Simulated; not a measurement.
# CH2BrNSi: atomisation energy, by script

Wanted for CH2BrNSi: an atomisation energy. SMILES: N#C[SiH2]Br.

Program: an electronic-structure code through its Python package. Level of theory: r2SCAN/def2-SVP. These are calculated values, not measurements.

## (1) The structure

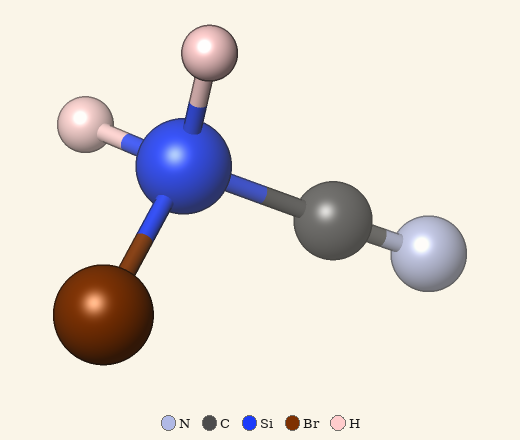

The starting structure, viewed from a chosen angle; nitrogen light blue, carbon dark grey, silicon blue, bromine brown, hydrogen pink.

The script holds or builds the structure itself.

## (2) Script

File tae_ch2brnsi.py:

```python
'''Energy to split CH2BrNSi into its atoms.'''

from collections import Counter

import dft


def energy_of(molecule, charge=0, unpaired=0):
    calc = molecule.calculation().basis(gaussian='def2-SVP').functional('r2SCAN')
    if charge:
        calc = calc.charge(charge)
    if unpaired:
        calc = calc.spin('collinear', total=unpaired)
    report = calc.run(threads=1, backend='cpu').report
    if report['published_state_doubts']:
        print('  doubts:', report['published_state_doubts'])
    return report['free_energy_ev']

geometry_ang = [
    ('N', (0.7197, -2.3249, 0.8863)),
    ('C', (0.3976, -1.221, 0.4855)),
    ('Si', (-0.0497, 0.501, -0.1465)),
    ('Br', (-1.9568, 0.5033, -1.0725)),
    ('H', (0.9615, 0.9648, -1.1702)),
    ('H', (-0.0303, 1.5128, 0.9712)),
]
mol = dft.Crystal.molecule()
for symbol, xyz in geometry_ang:
    mol = mol.atom(symbol, xyz)

# unpaired electrons of the ground-state atoms
unpaired = {'N': 3, 'C': 2, 'Si': 2, 'Br': 1, 'H': 1}
counts = Counter(site.symbol for site in mol.cartesian_sites)
atom_energy = {s: energy_of(dft.Crystal.molecule().atom(s, (0, 0, 0)), 0, unpaired[s]) for s in counts}
whole = energy_of(mol, 0, 0)
for s, e in atom_energy.items():
    print(f'{s:2s} x{counts[s]}  {e:14.5f} eV')
print(f'CH2BrNSi: {whole:.5f} eV')
split = sum(counts[s] * e for s, e in atom_energy.items()) - whole
print(f'atomisation energy (no zero-point term): {split:.3f} eV, {split / sum(counts.values()):.3f} eV an atom')
```

## (3) The input behind the calls

The package turns the script's settings into the engine's input (first run):

```yaml
crystal:
  periodic: [false, false, false]
  atoms:
    - { symbol: "N", position_ang: [0.0, 0.0, 0.0] }
basis:
  gaussian:
    orbitals: def2-SVP
hamiltonian:
  xc: r2scan
magnetization:
  spin_polarized: true
  initial_magnetization: 3.0
```

## (4) Running it

Launch:

```
python tae_ch2brnsi.py
```

The program printed:

```text
N  x1     -1483.43974 eV
C  x1     -1028.24726 eV
Si x1     -7870.75192 eV
Br x1    -70036.32571 eV
H  x2       -13.58417 eV
CH2BrNSi: -80468.45022 eV
atomisation energy (no zero-point term): 22.517 eV, 3.753 eV an atom
```

It took 11 s on 1 thread of Arm Neoverse V2, shared host; peak memory 0.2 GiB.

## (5) What changed from run to run

The engine's inputs for some of the other runs:

Run 3, against run 1:

```diff
@@ -4 +4 @@
-    - { symbol: "N", position_ang: [0.0, 0.0, 0.0] }
+    - { symbol: Si, position_ang: [0.0, 0.0, 0.0] }
@@ -12 +12 @@
-  initial_magnetization: 3.0
+  initial_magnetization: 2.0
```

Run 4, against run 1:

```diff
@@ -4 +4 @@
-    - { symbol: "N", position_ang: [0.0, 0.0, 0.0] }
+    - { symbol: Br, position_ang: [0.0, 0.0, 0.0] }
@@ -12 +12 @@
-  initial_magnetization: 3.0
+  initial_magnetization: 1.0
```

Run 6, against run 1:

```diff
@@ -4 +4,6 @@
-    - { symbol: "N", position_ang: [0.0, 0.0, 0.0] }
+    - { symbol: "N", position_ang: [0.7197, -2.3249, 0.8863] }
+    - { symbol: C, position_ang: [0.3976, -1.221, 0.4855] }
+    - { symbol: Si, position_ang: [-0.0497, 0.501, -0.1465] }
+    - { symbol: Br, position_ang: [-1.9568, 0.5033, -1.0725] }
+    - { symbol: H, position_ang: [0.9615, 0.9648, -1.1702] }
+    - { symbol: H, position_ang: [-0.0303, 1.5128, 0.9712] }
@@ -10,3 +14,0 @@
-magnetization:
-  spin_polarized: true
-  initial_magnetization: 3.0
```

## (6) The runs side by side

The 6 runs, in the order started:

```csv
run,system,unpaired or total moment,energy (eV),<S²>,SCF cycles,CPU time (s)
1,N,3,-1483.4397,3.75,11,0.4
2,C,2,-1028.2473,2.00,27,0.6
3,Si,2,-7870.7519,2.01,65,2
4,Br,1,-70036.3257,0.75,52,3.1
5,H,1,-13.5842,0.75,5,0.25
6,CH2BrNSi,not set,-80468.4502,0.00,16,4.1
```

Totals carry meaning only in balanced differences at one level of theory.

## (7) Results

| quantity | value |
| --- | --- |
| atomisation energy, no zero point | 22.517 eV |
| runs compared | 6 |

What this shows: Zero-point motion and spin-orbit terms of the atoms are left out, and both would lower it. 22.517 eV from the electronic energies, without the zero-point term. Caveats:
- The geometry is a force-field or estimated start, not a minimum of this method, and the basis set is short of its limit. All parts are taken at fixed geometry, without zero-point energy.
- The spin-orbit lowering of heavy atoms is left out.
